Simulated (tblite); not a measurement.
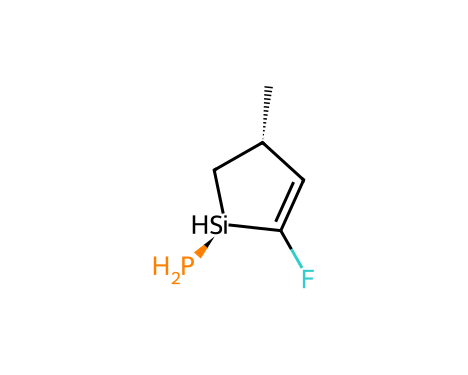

Structural formula above. Computed geometry: GFN2-xTB optimisation. A GFN2-xTB frequency run at this geometry shows a minimum.

Describe the 3D structure.

Formula C5H10FPSi. As SMILES it reads `C[C@@H]1C=C(F)[Si@@H](P)C1`. Independent rings (smallest set): 1 of 5 members. Among its groups: alkene, C–F bond, Si–H bond. The point group is C1. Coordination, clear cases only: 3 C tetrahedral; 2 C trigonal planar; 1 P trigonal pyramidal.

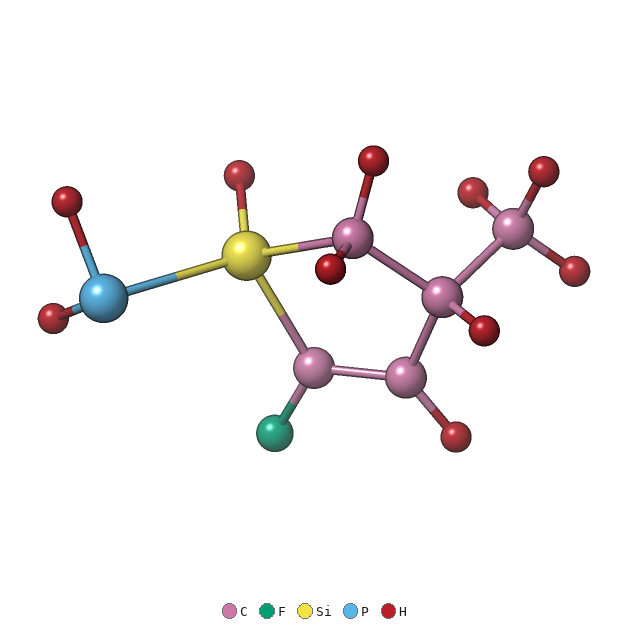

The GFN2-xTB harmonic vibrations run behind this (18 atoms in its input) took 0.81 s (wall time) on one thread of Arm Neoverse V1, with a peak memory of 0.18 GiB. The host was shared, so the time is rough.
